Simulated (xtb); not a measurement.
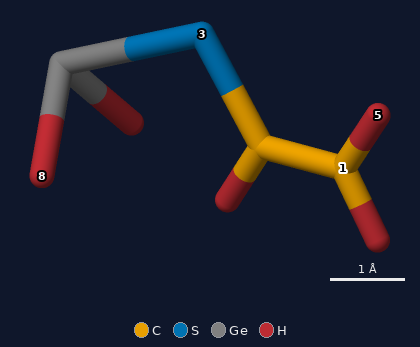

Figure 1. The structure (stick view, seen at a tilt; atoms are numbered from 1 in the order of the input). Sticks mark near contacts. Bond lengths as drawn: C–C 1.33 Å, C–H 1.08 Å, C–S 1.73 Å, Ge–H 1.69 Å and Ge–S 2.40 Å.

Run report: C2H5GeS (charge −1), frequency calculation

- system: C2H5GeS, charge −1, SMILES C=C[S][GeH2-]
- method: GFN2-xTB (xtb 6.7.1)

The geometry was optimised with GFN2-xTB.

**Input file (geom.xyz)**
```
9

C      0.51374600     0.16299200    -1.82651300
C      0.19236600     0.06388600    -0.54047000
S      1.18848500    -0.65600200     0.67183400
Ge    -0.20653000    -0.50641100     2.61921000
H      1.44920400    -0.21519600    -2.20618300
H     -0.15265600     0.62715100    -2.53883300
H     -0.74870600     0.44461400    -0.16725800
H     -1.57208300    -1.00096300     1.74866900
H     -0.66382600     1.07992000     2.23953400
```

**File .CHRG**
```
-1
```

**File .UHF**
```
0
```

**File input.inp**
```
$hess
   sccacc=100
$end
```

Run as:
```bash
xtb --hess -I input.inp -- geom.xyz > geom.out 2> xtb.err
```

**The program's output**
```
* xtb version 6.7.1
   ID    Z sym.   atoms
    1    6 C      1, 2
    2   16 S      3
    3   32 Ge     4
    4    1 H      5-9

           -------------------------------------------------
          |                Calculation Setup                |
           -------------------------------------------------

          program call               : xtb --hess -I input.inp -- geom.xyz
          coordinate file            : geom.xyz
          omp threads                :                     1

           -------------------------------------------------
          |                 G F N 2 - x T B                 |
           -------------------------------------------------

      * Hamiltonian:
        H0-scaling (s, p, d)           1.850000    2.230000    2.230000
        zeta-weighting                 0.500000
      * Dispersion:
        s8                             2.700000
        a1                             0.520000
        a2                             5.000000
        s9                             5.000000
      * Repulsion:
        kExp                           1.500000    1.000000
        rExp                           1.000000
      * Coulomb:
        alpha                          2.000000
        third order                    shell-resolved
        anisotropic                    true
        a3                             3.000000
        a5                             4.000000
        cn-shift                       1.200000
        cn-exp                         4.000000
        max-rad                        5.000000

          ...................................................
          :                      SETUP                      :
          :.................................................:
          :  # basis functions                  33          :
          :  # atomic orbitals                  31          :
          :  # shells                           15          :
          :  # electrons                        24          :
          :  max. iterations                   250          :
          :  Hamiltonian                  GFN2-xTB          :
          :  restarted?                      false          :
          :  GBSA solvation                  false          :
          :  PC potential                    false          :
          :  electronic temp.          300.0000000     K    :
          :  accuracy                    1.0000000          :
          :  -> integral cutoff          0.2500000E+02      :
          :  -> integral neglect         0.1000000E-07      :
          :  -> SCF convergence          0.1000000E-05 Eh   :
          :  -> wf. convergence          0.1000000E-03 e    :
          :  Broyden damping             0.4000000          :
          :  net charge                         -1          :
          :  unpaired electrons                  0          :
          ...................................................

 iter      E             dE          RMSdq      gap      omega  full diag
   1    -12.2409570 -0.122410E+02  0.780E+00    3.32       0.0  T
   2    -12.3294747 -0.885176E-01  0.626E+00    3.51       1.0  T
   3    -12.3324928 -0.301815E-02  0.307E+00    3.69       1.0  T
   4    -12.3266781  0.581474E-02  0.226E+00    3.19       1.0  T
   5    -12.3351519 -0.847387E-02  0.401E-01    3.31       1.0  T
   6    -12.3351740 -0.220833E-04  0.463E-01    3.47       1.0  T
   7    -12.3354267 -0.252727E-03  0.162E-01    3.44       1.0  T
   8    -12.3354470 -0.202022E-04  0.633E-02    3.41       1.0  T
   9    -12.3354478 -0.809507E-06  0.960E-03    3.42       3.5  T
  10    -12.3354478  0.764000E-08  0.499E-03    3.42       6.7  T
  11    -12.3354478 -0.478622E-07  0.919E-04    3.42      36.3  T
  12    -12.3354478 -0.191642E-08  0.305E-04    3.42     109.1  T

   *** convergence criteria satisfied after 12 iterations ***

         #    Occupation            Energy/Eh            Energy/eV
      -------------------------------------------------------------
         1        2.0000           -0.5113183             -13.9137
       ...           ...                  ...                  ...
         6        2.0000           -0.3095918              -8.4244
         7        2.0000           -0.2706015              -7.3634
         8        2.0000           -0.2664141              -7.2495
         9        2.0000           -0.2140772              -5.8253
        10        2.0000           -0.2052257              -5.5845
        11        2.0000           -0.1771534              -4.8206
        12        2.0000           -0.1713493              -4.6627 (HOMO)
        13                         -0.0456936              -1.2434 (LUMO)
        14                          0.0099513               0.2708
        15                          0.0184291               0.5015
        16                          0.0290885               0.7915
        17                          0.1478168               4.0223
       ...                                ...                  ...
        31                          0.9472477              25.7759
      -------------------------------------------------------------
                  HL-Gap            0.1256557 Eh            3.4193 eV
             Fermi-level           -0.1085215 Eh           -2.9530 eV

 SCC (total)                   0 d,  0 h,  0 min,  0.009 sec
 SCC setup                      ...        0 min,  0.000 sec (  1.285%)
 Dispersion                     ...        0 min,  0.000 sec (  0.539%)
 classical contributions        ...        0 min,  0.000 sec (  0.192%)
 integral evaluation            ...        0 min,  0.002 sec ( 16.626%)
 iterations                     ...        0 min,  0.005 sec ( 48.942%)
 molecular gradient             ...        0 min,  0.003 sec ( 30.649%)
 printout                       ...        0 min,  0.000 sec (  1.645%)

         :::::::::::::::::::::::::::::::::::::::::::::::::::::
         ::                     SUMMARY                     ::
         :::::::::::::::::::::::::::::::::::::::::::::::::::::
         :: total energy             -12.214340384609 Eh    ::
         :: gradient norm              0.000033255334 Eh/a0 ::
         :: HOMO-LUMO gap              3.419265176808 eV    ::
         ::.................................................::
         :: SCC energy               -12.335446094131 Eh    ::
         :: -> isotropic ES            0.108611637383 Eh    ::
         :: -> anisotropic ES         -0.000694527512 Eh    ::
         :: -> anisotropic XC          0.006511033278 Eh    ::
         :: -> dispersion             -0.008819024452 Eh    ::
         :: repulsion energy           0.121105709522 Eh    ::
         :: add. restraining           0.000000000000 Eh    ::
         :: total charge              -1.000000000000 e     ::
         :::::::::::::::::::::::::::::::::::::::::::::::::::::

           -------------------------------------------------
          |                Numerical Hessian                |
           -------------------------------------------------
step length          :   0.00500
SCC accuracy         : 100.00000
Hessian scale factor :   1.00000
frozen atoms in %    :   0.00000    0
RMS gradient         :   0.00003
estimated CPU  time      0.01 min

writing file <hessian>.

 projected vibrational frequencies (cm⁻¹)
eigval :       -0.00    -0.00     0.00     0.00     0.00     0.00
eigval :       39.10   127.22   128.37   235.29   384.24   542.53
eigval :      568.80   585.55   748.56   767.84   867.94   970.46
eigval :     1024.21  1034.31  1166.72  1257.57  1393.30  1621.41
eigval :     3030.94  3048.56  3090.94
           -------------------------------------------------
          |                Property Printout                |
           -------------------------------------------------

    * Orbital Energies and Occupations

         #    Occupation            Energy/Eh            Energy/eV
      -------------------------------------------------------------
         1        2.0000           -0.5113165             -13.9136
         2        2.0000           -0.4467672             -12.1572
         3        2.0000           -0.3878514             -10.5540
         4        2.0000           -0.3821585             -10.3991
         5        2.0000           -0.3446596              -9.3787
         6        2.0000           -0.3095928              -8.4245
         7        2.0000           -0.2706016              -7.3634
         8        2.0000           -0.2664153              -7.2495
         9        2.0000           -0.2140770              -5.8253
        10        2.0000           -0.2052246              -5.5844
        11        2.0000           -0.1771518              -4.8205
        12        2.0000           -0.1713484              -4.6626 (HOMO)
        13                         -0.0456949              -1.2434 (LUMO)
        14                          0.0099524               0.2708
        15                          0.0184300               0.5015
        16                          0.0290892               0.7916
        17                          0.1478180               4.0223
        18                          0.1888378               5.1385
        19                          0.1928841               5.2486
        20                          0.2130502               5.7974
        21                          0.2300275               6.2594
        22                          0.2668604               7.2616
        23                          0.2890778               7.8662
       ...                                ...                  ...
        31                          0.9472488              25.7760
      -------------------------------------------------------------
                  HL-Gap            0.1256535 Eh            3.4192 eV
             Fermi-level           -0.1085217 Eh           -2.9530 eV

     #   Z          covCN         q      C6AA      α(0)
     1   6 C        2.886    -0.128    31.253     9.165
     2   6 C        2.881     0.056    26.748     8.479
     3  16 S        1.875    -0.496   163.352    21.512
     4  32 Ge       2.473     0.167   222.360    29.404
     5   1 H        0.926     0.000     3.049     2.731
     6   1 H        0.926    -0.020     3.426     2.894
     7   1 H        0.926     0.013     2.844     2.637
     8   1 H        0.814    -0.296    22.276     7.409
     9   1 H        0.813    -0.297    22.349     7.422

 Mol. C6AA /au·bohr⁶  :       2808.188270
 Mol. C8AA /au·bohr⁸  :     115808.566683
 Mol. α(0) /au        :         91.653286

Wiberg/Mayer (AO) data.
largest (>0.10) Wiberg bond orders for each atom

 ---------------------------------------------------------------------------
     #   Z sym  total        # sym  WBO       # sym  WBO       # sym  WBO
 ---------------------------------------------------------------------------
     1   6 C    3.966 --     2 C    1.853     5 H    0.979     6 H    0.975
                             3 S    0.144
     2   6 C    3.977 --     1 C    1.853     3 S    1.149     7 H    0.967
     3  16 S    2.040 --     2 C    1.149     4 Ge   0.700     1 C    0.144
     4  32 Ge   2.514 --     8 H    0.895     9 H    0.894     3 S    0.700
     5   1 H    1.000 --     1 C    0.979
     6   1 H    1.000 --     1 C    0.975
     7   1 H    1.000 --     2 C    0.967
     8   1 H    0.912 --     4 Ge   0.895
     9   1 H    0.912 --     4 Ge   0.894
 ---------------------------------------------------------------------------

Topologies differ in total number of bonds
Writing topology from bond orders to xtbtopo.mol

molecular dipole:
                 x           y           z       tot (Debye)
 q only:       -0.041       0.364      -1.564
   full:       -0.366       0.637      -2.135       5.740
molecular quadrupole (traceless):
                xx          xy          yy          xz          yz          zz
 q only:       -0.594       0.738       3.468       4.693      -0.726      -2.874
  q+dip:        0.587       1.228       5.874       5.223       0.625      -6.460
   full:        0.517       1.531       5.520       4.041       0.951      -6.038
Molecule has no symmetry elements
It seems to be the C1 point group

           -------------------------------------------------
          |               Frequency Printout                |
           -------------------------------------------------
 projected vibrational frequencies (cm⁻¹)
eigval :       -0.00    -0.00     0.00     0.00     0.00     0.00
eigval :       39.10   127.22   128.37   235.29   384.24   542.53
eigval :      568.80   585.55   748.56   767.84   867.94   970.46
eigval :     1024.21  1034.31  1166.72  1257.57  1393.30  1621.41
eigval :     3030.94  3048.56  3090.94
 reduced masses (amu)
   1: 40.70   2: 32.88   3: 45.80   4: 47.10   5: 47.10   6: 24.09   7: 10.01   8: 20.25
   9: 11.44  10: 39.13  11: 17.45  12:  1.75  13:  5.53  14:  3.30  15: 15.80  16:  3.98
  17:  1.45  18:  1.82  19:  3.09  20:  4.96  21:  2.06  22:  2.82  23:  2.46  24: 10.89
  25:  1.78  26:  1.69  27:  1.93
 IR intensities (km·mol⁻¹)
   1:  3.12   2: 10.22   3:  7.33   4:  3.33   5:  2.14   6:  4.34   7:  1.44   8: 18.20
   9: 39.42  10: 64.61  11: 10.63  12:  5.00  13:  4.51  14:494.32  15: 39.40  16: 16.32
  17: 21.65  18:  0.12  19:******  20:253.86  21:******  22:116.86  23: 43.64  24:161.09
  25:  3.97  26: 29.11  27: 91.79
 Raman intensities (Ä⁴*amu⁻¹)
   1:  0.00   2:  0.00   3:  0.00   4:  0.00   5:  0.00   6:  0.00   7:  0.00   8:  0.00
   9:  0.00  10:  0.00  11:  0.00  12:  0.00  13:  0.00  14:  0.00  15:  0.00  16:  0.00
  17:  0.00  18:  0.00  19:  0.00  20:  0.00  21:  0.00  22:  0.00  23:  0.00  24:  0.00
  25:  0.00  26:  0.00  27:  0.00
 output can be read by thermo (or use thermo option).
 writing <g98.out> molden fake output.
 recommended (thermochemical) frequency scaling factor: 1.0
           -------------------------------------------------
          |             Thermodynamic Functions             |
           -------------------------------------------------

c1  symmetry found (for desy threshold:  0.10E+00) used in thermo

          ...................................................
          :                      SETUP                      :
          :.................................................:
          :  # frequencies                          21      :
          :  # imaginary freq.                       0      :
          :  linear?                             false      :
          :  only rotor calc.                    false      :
          :  symmetry                               c1      :
          :  rotational number                       1      :
          :  scaling factor                  1.0000000      :
          :  rotor cutoff                   50.0000000 cm⁻¹ :
          :  imag. cutoff                  -20.0000000 cm⁻¹ :
          :.................................................:

    mode    ω/cm⁻¹     T·S(HO)/kcal·mol⁻¹    T·S(FR)/kcal·mol⁻¹   T·S(vib)
   ------------------------------------------------------------------------
       1     39.10    -1.58151 ( 27.21%)    -1.12894 ( 72.79%)    -1.25208
       2    127.22    -0.89079 ( 97.67%)    -0.77975 (  2.33%)    -0.88820
       3    128.37    -0.88562 ( 97.75%)    -0.77709 (  2.25%)    -0.88317
       4    235.29    -0.54807 ( 99.80%)    -0.59765 (  0.20%)    -0.54817
   ------------------------------------------------------------------------

   temp. (K)  partition function   enthalpy   heat capacity  entropy
                                   cal/mol     cal/K/mol   cal/K/mol   J/K/mol
 298.15  VIB   64.8                 2504.077     15.325     15.568
         ROT  0.183E+06              888.752      2.981     27.056
         INT  0.118E+08             3392.829     18.306     42.625
         TR   0.150E+28             1481.254      4.968     40.566
         TOT                        4874.0830    23.2744    83.1912   348.0718

       T/K    H(0)-H(T)+PV         H(T)/Eh          T*S/Eh         G(T)/Eh
   ------------------------------------------------------------------------
    298.15    0.776735E-02    0.593311E-01    0.395268E-01    0.198043E-01
   ------------------------------------------------------------------------

         :::::::::::::::::::::::::::::::::::::::::::::::::::::
         ::                  THERMODYNAMIC                  ::
         :::::::::::::::::::::::::::::::::::::::::::::::::::::
         :: total free energy         -12.194536115928 Eh   ::
         ::.................................................::
         :: total energy              -12.214340384772 Eh   ::
         :: zero point energy           0.051563729250 Eh   ::
         :: G(RRHO) w/o ZPVE           -0.031759460406 Eh   ::
         :: G(RRHO) contrib.            0.019804268844 Eh   ::
         :::::::::::::::::::::::::::::::::::::::::::::::::::::

           -------------------------------------------------
          | TOTAL ENERGY              -12.214340384772 Eh   |
          | TOTAL ENTHALPY            -12.155009309825 Eh   |
          | TOTAL FREE ENERGY         -12.194536115928 Eh   |
          | GRADIENT NORM               0.000033160035 Eh/α |
          | HOMO-LUMO GAP               3.419205702329 eV   |
           -------------------------------------------------

------------------------------------------------------------------------
------------------------------------------------------------------------
 total:
 *  cpu-time:     0 d,  0 h,  0 min,  0.346 sec
 * ratio c/w:     0.991 speedup
 SCF:
 *  cpu-time:     0 d,  0 h,  0 min,  0.009 sec
 * ratio c/w:     0.997 speedup
 analytical hessian:
 *  cpu-time:     0 d,  0 h,  0 min,  0.321 sec
 * ratio c/w:     0.991 speedup
```

**File vibspectrum**
```
$vibrational spectrum
#  mode     symmetry     wave number   IR intensity    selection rules
#                         cm**(-1)      (km*mol⁻¹)        IR
     1                      -0.00         0.00000          -
     2                      -0.00         0.00000          -
     3                       0.00         0.00000          -
     4                       0.00         0.00000          -
     5                       0.00         0.00000          -
     6                       0.00         0.00000          -
     7        a             39.10         1.44147         YES
     8        a            127.22        18.19519         YES
     9        a            128.37        39.41933         YES
    10        a            235.29        64.61320         YES
    11        a            384.24        10.63466         YES
    12        a            542.53         4.99647         YES
    13        a            568.80         4.51140         YES
    14        a            585.55       494.31537         YES
    15        a            748.56        39.40200         YES
    16        a            767.84        16.32438         YES
    17        a            867.94        21.65241         YES
    18        a            970.46         0.11933         YES
    19        a           1024.21      1625.74462         YES
    20        a           1034.31       253.86224         YES
    21        a           1166.72      1807.12540         YES
    22        a           1257.57       116.86080         YES
    23        a           1393.30        43.63651         YES
    24        a           1621.41       161.08695         YES
    25        a           3030.94         3.97022         YES
    26        a           3048.56        29.11186         YES
    27        a           3090.94        91.79226         YES
$end
```

**Standard error**
```
normal termination of xtb
```

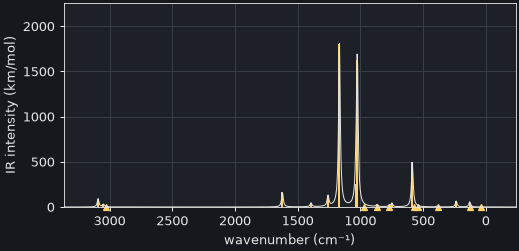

Figure 2. Harmonic infrared spectrum, unscaled: sticks (degenerate modes added up, dark ones marked on the axis) with a Lorentzian envelope of 16 cm⁻¹ full width, scaled to the tallest stick. 21 modes from 39 to 3091 cm⁻¹, none imaginary. The strongest line is at 1167 cm⁻¹ (1807 km/mol).

**Key numbers**

```csv
quantity,value
outcome,converged
electrons treated,24
total energy,−12.214340 hartree
dispersion energy,−0.008819 hartree
basis functions,33
HOMO,−4.66 eV
LUMO,−1.24 eV
zero-point energy,0.051564 hartree
"wavenumbers, lowest and highest",39 and 3091 cm⁻¹
hardware,"1 thread of Intel Xeon @ 2.70GHz, 189 GiB of memory available, shared host"
peak memory,0.071 GiB
```

Settings chosen away from the usual ones: method = gfn2-xtb; task = frequencies; x = {"hess_scc_accuracy": 100}; geo = {"prev": "A"}. These settings are looser than, or depart from, a standard set-up, so the numbers are not reference values for this system.
